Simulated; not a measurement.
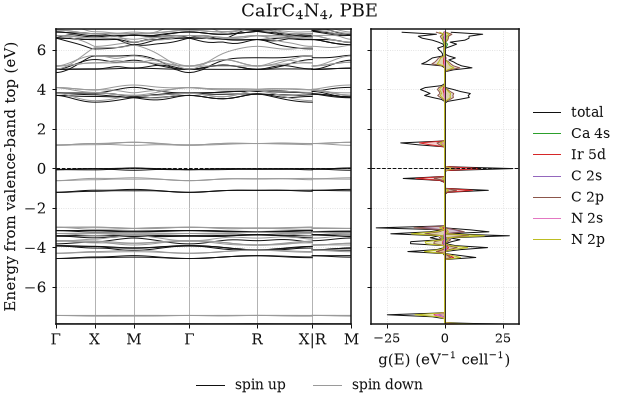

Band structure and density of states of CaIrC$_{4}$N$_{4}$, space group P-43m (No. 215), 10 atoms in the cell. Level of theory: DFT PBE, scalar-relativistic, plane waves, PAW, spin-polarised, 4×4×4 k mesh, 420 eV cutoff. Energies are counted from the top of the valence band. The partial curves are projected on Löwdin-orthogonalised atomic shells; they sum to less than the total at higher energies, where shells without a projector contribute. Spin-down states are drawn negative.

The bands leave a gap. The gap along this path is 1.15 eV, with both edges at M but in opposite spins; within one spin the smallest direct gap is 1.64 eV, at M. The top filled level has spin up and the bottom empty one spin down. By projected weight, the top eV of the valence band is Ir 5d (60 %) and C 2p (20 %); the bottom eV of the conduction band is Ir 5d (60 %) and C 2p (20 %). Both edges come from the same d shell, so this is a d–d gap. The upper group of valence states starts about 1.2 eV under the valence-band top, with a gap beneath it; it holds about 7 electrons a cell. The two spin channels differ: the cell has a net moment of 3.0 μB, with spin up in the majority.

The structure is an invented one, so it need not be a known or stable phase. Spin-orbit coupling is left out, which matters for Ir.

The run behind this (10 atoms in its input, 3 SCF iterations) took 2.4 min (wall time) on one thread of AMD EPYC 9R45 (Zen 5), with a peak memory of 1.4 GiB. The command was `dft run input.yaml --threads 1 --pin off --max-ram 2560MiB --backend cpu --events-out ev --progress --plain --runs-dir out`. The host was shared, so the time is rough. The program was a development build.
